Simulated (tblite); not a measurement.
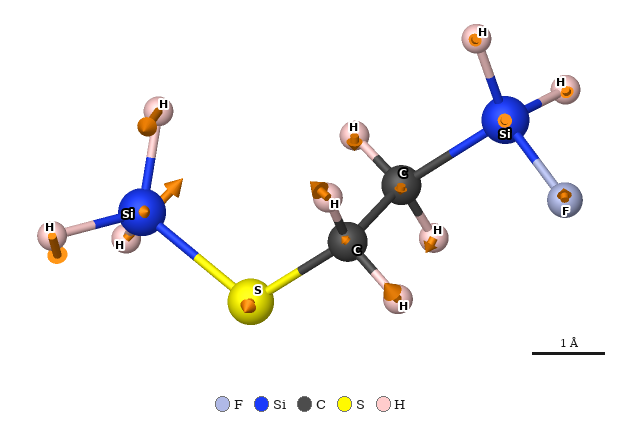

A relaxation of C$_{2}$H$_{9}$FSSi$_{2}$. The starting structure is drawn; orange arrows show the displacements, at their true length. The two geometries are superimposed by the best rigid fit.

Style: ball-and-stick. Shown from a free direction.

All numbers below come from GFN2-xTB geometry optimisation, gas phase in tblite 0.8.0. 

Question: What happened in the run?

Answer: Over 131 geometry steps the energy falls by 48.7 kJ/mol. An H atom moves most after the best rigid fit: 1.20 Å. Largest moves by element: H 1.20 Å, S 0.27 Å, F 0.22 Å, Si 0.20 Å, C 0.16 Å. Some distances before and after: F–Si 1.690 → 1.610 Å, C–S 1.782 → 1.835 Å, C–H 1.141 → 1.089 Å, H–Si 1.498 → 1.450 Å. Among the angles between lasting bonds that change: C–S–Si 115.2° → 101.9°, S–Si–H 115.7° → 107.0°, S–C–H 114.7° → 107.5°. Among other motions, groups turn about S–Si by about 45°. Cost: 0.9 s on 1 thread of Arm Neoverse V1, with other jobs on the host.
